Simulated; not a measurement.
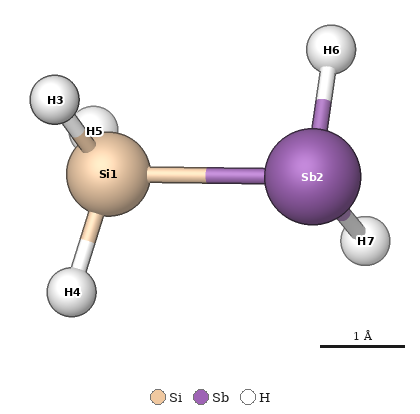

The structure (ball-and-stick view, seen at a tilt; atoms are numbered from 1 in the order of the input). Sticks mark near contacts.

# Two runs on SiSbH5

System: SiSbH5, SMILES [SiH3][SbH2].
Method of the first run: RHF-CCSD(T), frozen core/def2-TZVPP.

The geometry: displaced from PBE0-D4/def2-TZVP. Text and figures count atoms from 1; the logs count them from 0 in places.

### Input file, the first run
```yaml
crystal:
  periodic: [false, false, false]
  atoms:
    - {symbol: Si, position_ang: [-0.653103, -0.622208, -0.411514]}
    - {symbol: Sb, position_ang: [1.107596, -0.050487, 1.292153]}
    - {symbol: H, position_ang: [-1.829879, -0.818214, 0.235740]}
    - {symbol: H, position_ang: [-0.115160, -1.798136, -1.130971]}
    - {symbol: H, position_ang: [-0.895328, 0.525533, -1.331060]}
    - {symbol: H, position_ang: [0.445539, 1.550768, 1.419354]}
    - {symbol: H, position_ang: [2.340212, 0.793784, 0.009309]}
basis:
  gaussian: {orbitals: def2-TZVPP}
correlation: {method: ccsd_t}
output: {forces: true}
```

Hardware: 2 CPU threads, shared host.

### Output (the first run)
```
Functional definition: HF
  exchange = exact_x
  correlation = 0
1073 factors; integrals over basis functions are off by at most 9.4e-4 eV
mean field evaluation 1: about -14450.1167 eV, gradient 1.2e1 eV
mean field evaluation 2: about -14450.2665 eV, gradient 1.2e1 eV
mean field evaluation 4: about -14451.2683 eV, gradient 1.3e0 eV
mean field evaluation 8: about -14451.2719 eV, gradient 6.9e-5 eV
mean field evaluation 16: about -14451.0749 eV, gradient 1.3e0 eV
mean field -14451.27189118 eV, -531.0744465768 hartree, gradient 2.2e-6 eV, S^2 0.000000; 0 other end points of the search recorded, 0 dependent functions left out
9 core orbitals not correlated: weight in the atoms' cores, before any rotation towards them, 1.000 or more for the frozen orbitals, at most 0.000 for the correlated occupied ones
reference -14451.27189118 eV, -531.0744465768 hartree; 12, 12 occupied and 141, 141 virtual orbitals, 1073 factors
second order -13.40921825 eV of doubles, -0.00000000 eV of singles
cycle   1  -13.67594248 eV  change   -2.7e-1 eV  update   9.7e-2
cycle   2  -14.14362627 eV  change   -4.7e-1 eV  update   3.1e-2
cycle   3  -14.19800605 eV  change   -5.4e-2 eV  update   1.5e-2
cycle   4  -14.18621043 eV  change    1.2e-2 eV  update   4.5e-3
cycle   5  -14.18727182 eV  change   -1.1e-3 eV  update   1.6e-3
cycle   6  -14.18699858 eV  change    2.7e-4 eV  update   5.2e-4
cycle   7  -14.18685397 eV  change    1.4e-4 eV  update   1.7e-4
cycle   8  -14.18695353 eV  change   -1.0e-4 eV  update   7.4e-5
cycle   9  -14.18696564 eV  change   -1.2e-5 eV  update   2.5e-5
cycle  10  -14.18694845 eV  change    1.7e-5 eV  update   8.7e-6
cycle  11  -14.18695569 eV  change   -7.2e-6 eV  update   3.6e-6
perturbative correction -0.43362562 eV, -0.0159354475 hartree
the calculation of the forces begins
Total energy: -14465.89247248 eV, -531.6117430296 hartree
Atom 0 at    -0.653103    -0.622208    -0.411514 Å, force     2.337291     0.923629    -1.887902 eV/Å
Atom 1 at     1.107596    -0.050487     1.292153 Å, force     1.638815     1.824818    -0.845342 eV/Å
Atom 2 at    -1.829879    -0.818214     0.235740 Å, force    -2.510292    -0.775792     1.426082 eV/Å
Atom 3 at    -0.115160    -1.798136    -1.130971 Å, force    -0.297006    -0.091548    -0.092537 eV/Å
Atom 4 at    -0.895328     0.525533    -1.331060 Å, force     0.128826    -0.229836    -0.057192 eV/Å
Atom 5 at     0.445539     1.550768     1.419354 Å, force     0.065686    -0.500792     0.184447 eV/Å
Atom 6 at     2.340212     0.793784     0.009309 Å, force    -1.363319    -1.150478     1.272444 eV/Å
Dipole moment:    -0.131095    -0.138342     0.036713 e Å
```

The input of the second run differs as follows (lines with − go, lines with + come):
```diff
-    - {symbol: Si, position_ang: [-0.653103, -0.622208, -0.411514]}
-    - {symbol: Sb, position_ang: [1.107596, -0.050487, 1.292153]}
-    - {symbol: H, position_ang: [-1.829879, -0.818214, 0.235740]}
-    - {symbol: H, position_ang: [-0.115160, -1.798136, -1.130971]}
-    - {symbol: H, position_ang: [-0.895328, 0.525533, -1.331060]}
-    - {symbol: H, position_ang: [0.445539, 1.550768, 1.419354]}
-    - {symbol: H, position_ang: [2.340212, 0.793784, 0.009309]}
+    - {symbol: Si, position_ang: [-0.731676, -0.655183, -0.439731]}
+    - {symbol: Sb, position_ang: [1.238480, -0.014133, 1.142068]}
+    - {symbol: H, position_ang: [-1.804130, -0.903042, 0.276822]}
+    - {symbol: H, position_ang: [-0.067327, -1.741895, -1.320759]}
+    - {symbol: H, position_ang: [-0.880903, 0.414225, -1.335394]}
+    - {symbol: H, position_ang: [0.253167, 1.796867, 1.396154]}
+    - {symbol: H, position_ang: [2.114544, 0.754987, 0.089526]}
```

Predict how the results change.

With the same method and basis, the second run lies 16.5 kcal/mol higher. The largest force goes from 3.143 to 5.757 eV/Å. The dipole moment goes from 0.93 to 1.06 D.

### Output (the second run)
```
Functional definition: HF
  exchange = exact_x
  correlation = 0
1075 factors; integrals over basis functions are off by at most 8.6e-4 eV
mean field evaluation 1: about -14449.3616 eV, gradient 1.2e1 eV
mean field evaluation 2: about -14449.5065 eV, gradient 1.3e1 eV
mean field evaluation 4: about -14450.5307 eV, gradient 1.3e0 eV
mean field evaluation 8: about -14450.5353 eV, gradient 9.8e-2 eV
mean field evaluation 16: about -14449.3616 eV, gradient 1.2e1 eV
mean field -14450.53535649 eV, -531.0473794262 hartree, gradient 1.2e-6 eV, S^2 0.000000; 0 other end points of the search recorded, 0 dependent functions left out
9 core orbitals not correlated: weight in the atoms' cores, before any rotation towards them, 1.000 or more for the frozen orbitals, at most 0.000 for the correlated occupied ones
reference -14450.53535649 eV, -531.0473794262 hartree; 12, 12 occupied and 141, 141 virtual orbitals, 1075 factors
second order -13.41805630 eV of doubles, -0.00000000 eV of singles
cycle   1  -13.68885011 eV  change   -2.7e-1 eV  update   9.8e-2
cycle   2  -14.16005571 eV  change   -4.7e-1 eV  update   3.2e-2
cycle   3  -14.21798188 eV  change   -5.8e-2 eV  update   1.6e-2
cycle   4  -14.20499418 eV  change    1.3e-2 eV  update   5.2e-3
cycle   5  -14.20624348 eV  change   -1.2e-3 eV  update   1.9e-3
cycle   6  -14.20606846 eV  change    1.8e-4 eV  update   6.3e-4
cycle   7  -14.20591101 eV  change    1.6e-4 eV  update   2.2e-4
cycle   8  -14.20603791 eV  change   -1.3e-4 eV  update   1.0e-4
cycle   9  -14.20605167 eV  change   -1.4e-5 eV  update   3.8e-5
cycle  10  -14.20602282 eV  change    2.9e-5 eV  update   1.3e-5
cycle  11  -14.20603347 eV  change   -1.1e-5 eV  update   5.3e-6
perturbative correction -0.43742976 eV, -0.0160752471 hartree
the calculation of the forces begins
Total energy: -14465.17881972 eV, -531.5855167743 hartree
Atom 0 at    -0.731676    -0.655183    -0.439731 Å, force     5.321813    -0.390017    -2.159626 eV/Å
Atom 1 at     1.238480    -0.014133     1.142068 Å, force    -2.714438     1.098538     2.185445 eV/Å
Atom 2 at    -1.804130    -0.903042     0.276822 Å, force    -3.570968    -1.149958     2.216790 eV/Å
Atom 3 at    -0.067327    -1.741895    -1.320759 Å, force    -0.894510     0.287070     0.716996 eV/Å
Atom 4 at    -0.880903     0.414225    -1.335394 Å, force    -0.517229     1.304394    -0.972467 eV/Å
Atom 5 at     0.253167     1.796867     1.396154 Å, force     1.113299    -2.123749    -0.116478 eV/Å
Atom 6 at     2.114544     0.754987     0.089526 Å, force     1.262033     0.973721    -1.870659 eV/Å
Dipole moment:    -0.078545    -0.188194    -0.082661 e Å
```

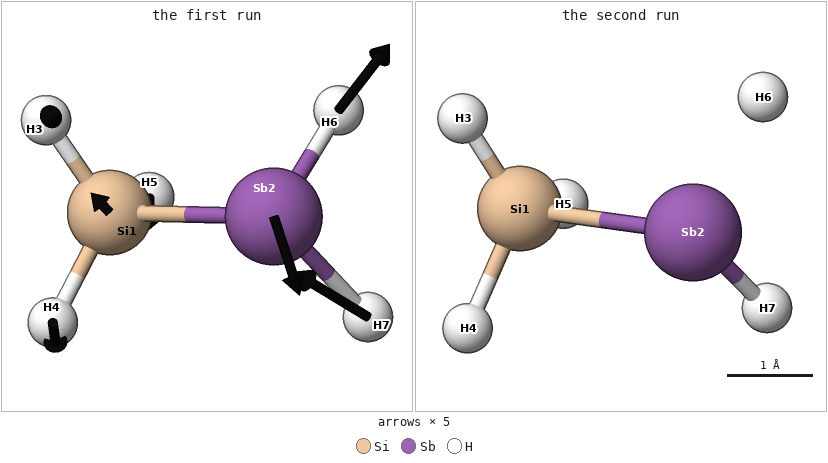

The two input geometries at one scale (ball-and-stick view, seen at a tilt). The black arrows on the first give the shifts of the atoms after the best rigid fit, magnified 5 times. The largest move after the best rigid fit is that of H7, 0.25 Å. Largest moves by element: H 0.25 Å, Sb 0.20 Å, Si 0.07 Å. Among the contacts that change: Sb2–H7 1.969 → 1.571 Å, Sb2–H6 1.737 → 2.077 Å, Si1–Sb2 2.516 → 2.607 Å, Si1–H5 1.490 → 1.403 Å.

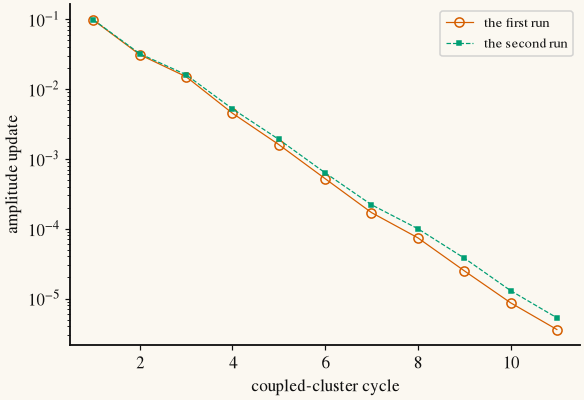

Convergence of the two runs: amplitude update against the coupled-cluster cycle. The first run takes 11 cycles in all, and the second run takes 11.

### The two runs side by side

```tsv
quantity	the first run	the second run
outcome	converged	converged
total energy (hartree)	−531.611743	−531.585517
dipole moment (D)	0.93	1.06
largest force (eV/Å)	3.143	5.757
basis functions	162	162
wall time (shared host)	2.6 min	3.1 min
```
